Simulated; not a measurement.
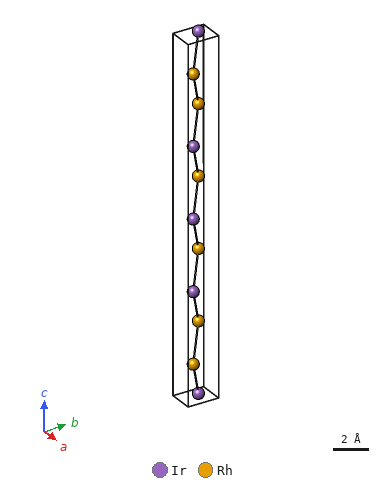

Shown here is a ball-and-stick view of the crystal, taken slightly off an axis. Lines trace the edges of the conventional unit cell. Cell: a = 2.73 Å, b = 2.73 Å, c = 22.04 Å, α = 90.00°, β = 90.00°, γ = 120.00°.

The structure was taken from a structure type filled with these elements by a generator (whether the compound takes this form wasn't checked). Earlier steps of the study, as a rule a relaxation of our own, may have changed the cell and positions, so they can lie some per cent off the listed ones. It was the input of a calculation with the program.

### Explain the picture.

Its composition is Ir2Rh3. The structure has P-6m2 (No. 187) symmetry and a primitive hexagonal lattice. With Z = 2, the cell contains 4 Ir, 6 Rh. Ir is surrounded by six Ir and six Rh in an anticuboctahedral arrangement (about 2.7 Å to Ir, 2.7 Å to Rh). Rh takes three kinds of site: 2h with nine Rh and three Ir in an anticuboctahedral arrangement (about 2.7 Å to Rh, 2.7 Å to Ir); 2h with six Ir and six Rh in an anticuboctahedral arrangement (about 2.7 Å to Ir, 2.7 Å to Rh); 2i with nine Rh and three Ir in an anticuboctahedral arrangement (about 2.7 Å to Rh, 2.7 Å to Ir). The bonds build a three-dimensional framework.

Results below were computed with DFT PBE, scalar-relativistic, plane waves, PAW; the settings were plane-wave cutoff 420 eV, an 18×18×2 k-point mesh, Gaussian smearing of 0.1 eV, no spin polarisation.

### What is the electronic character?

A metal: bands cross the Fermi level.

### What does a Bader analysis give?

Ir -0.07 e; Rh +0.03 to +0.08 e.

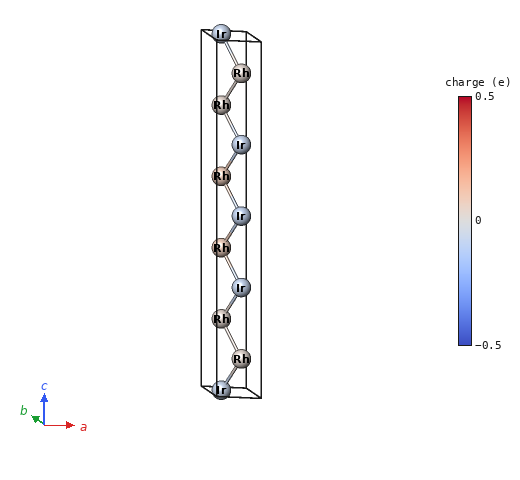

The atoms coloured by those charges. The run's cell of 10 atoms is drawn.

### Is the structure relaxed at this level of theory?

Yes. All forces vanish to within 0.01 eV/Å. The pressure is 0.0 GPa, close to zero.
